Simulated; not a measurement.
**ZnCd₂Se₃: density, localisation and related maps**

Input file:

```
crystal:
  lattice:
    - [-1.9467205833, 2.7836171306, 5.8923126982]
    - [1.9467205833, -2.7836171306, 5.8923126982]
    - [1.9467205833, 2.7836171306, -5.8923126982]
  atoms:
    - { symbol: Zn, position: [0.0, 0.0, 0.0] }
    - { symbol: Cd, position: [0.6684134077, 0.6684134077, 0.0] }
    - { symbol: Cd, position: [0.3315865923, 0.3315865923, 0.0] }
    - { symbol: Se, position: [0.5, 0.0, 0.5] }
    - { symbol: Se, position: [0.155008438, 0.655008438, 0.5] }
    - { symbol: Se, position: [0.844991562, 0.344991562, 0.5] }
kpoints:
  mp_grid: { grid: [10, 10, 10] }
  band_path:
    path:
      - [0.0, 0.0, 0.0]
      - [0.5, 0.5, -0.5]
      - [0.2772882495, 0.7227117505, -0.2772882495]
      - [-0.2772882495, 0.2772882495, 0.2772882495]
      - [0.3057939922, -0.3057939922, 0.3057939922]
      - [0.6942060078, 0.3057939922, -0.3057939922]
      - [0.0, 0.5, 0.0]
      - [0.25, 0.25, 0.25]
      - [0.5, 0.0, 0.0]
    npoints: 1
hamiltonian:
  xc: r2scan
  dispersion: rvv10
scf:
  occupations: { method: fermi_dirac, width: 0.03 }
  n_extra_bands: 5
output:
  forces: true
  stress: true
  eigenvalues: true
  write_density: true
  write_potential: true
  elf: true
  volumetric_format: npy
```

Command:

```sh
dft run input.yaml --threads 2 --pin off --max-ram 2211MiB --backend cpu --events-out ev --progress --plain --runs-dir out
```

Below, planes, directions and counts refer to the conventional cell (a = 3.89 Å, b = 5.57 Å, c = 11.78 Å, α = 90.00°, β = 90.00°, γ = 90.00°).

Space group Immm; a cell that goes back to a database of computed crystals (as listed there, or changed since), not necessarily the ambient phase; started from the NaPr2Se3-71 prototype, which need not be the ambient phase.

Level of theory: DFT, r2SCAN+rVV10, plane waves, PAW.

In a PAW calculation such maps are meaningful between the atoms, not at the nuclei.

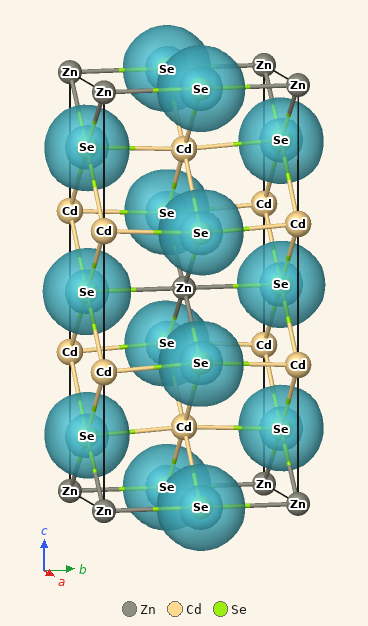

Figure 1. Isosurface of the electron localisation function at 0.7 (cyan), seen slightly off an axis. Core shells and regions of very low density are left out. Sticks mark near contacts.

Where are the electrons localised?

Answer. The ELF exceeds this value in six regions wrapped around Se (the valence shell of each), counted in one cell of 12 atoms. Regions shared between cells count once. Along the contacts the grid gives the following. Zn–Se (2.67 Å): the ELF is about 0.55 at the midpoint. Cd–Se (2.78 Å): the ELF is about 0.35 at the midpoint and 0.15 at its lowest between the atoms.

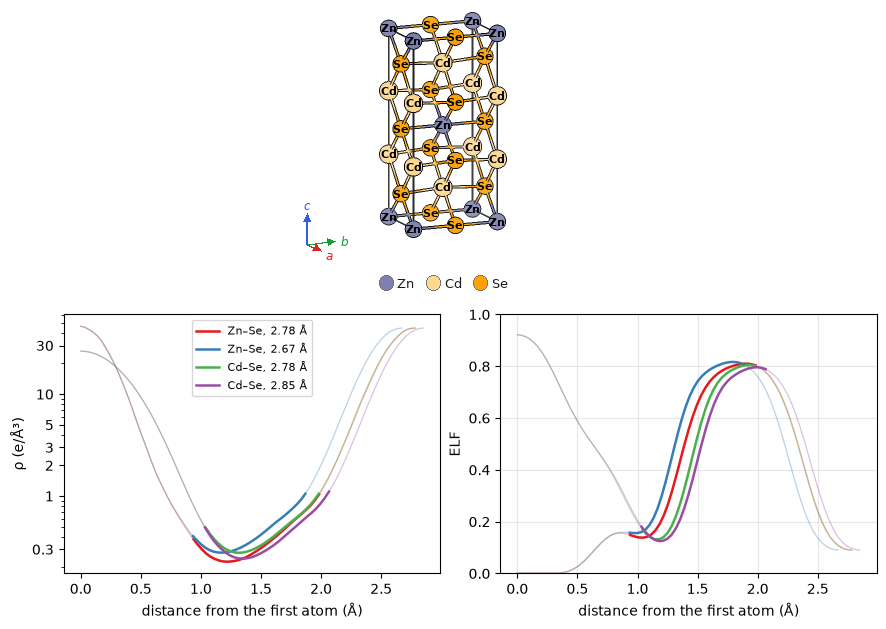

Figure 2. Valence pseudo-density and electron localisation function along straight lines between neighbouring atoms. Thin, pale parts lie inside the atomic spheres. The structure is drawn too.

What can be read from the curves?

Answer. Zn–Se (2.78 Å): ρ at the midpoint is about 0.26 e/Å³, with its minimum of 0.23 e/Å³ about 1.2 Å from Zn; the ELF is about 0.50 at the midpoint and 0.15 at its lowest between the atoms.
Zn–Se (2.67 Å): the density is about 0.31 e/Å³ at the midpoint, with its minimum of 0.28 e/Å³ about 1.2 Å from Zn; the ELF is about 0.55 at the midpoint.
Cd–Se (2.78 Å): ρ at the midpoint is about 0.29 e/Å³; the ELF is about 0.35 at the midpoint and 0.15 at its lowest between the atoms.
Cd–Se (2.85 Å): ρ is about 0.25 e/Å³ halfway; the ELF is about 0.30 at the midpoint and 0.15 at its lowest between the atoms.

Time and hardware: the r2SCAN+rVV10 single point behind this (6 atoms in its input) needed 2.1 min (wall time) on 2 threads of Arm Neoverse V2, with a peak memory of 1.9 GiB. The host was shared with other jobs. The program was a development build.
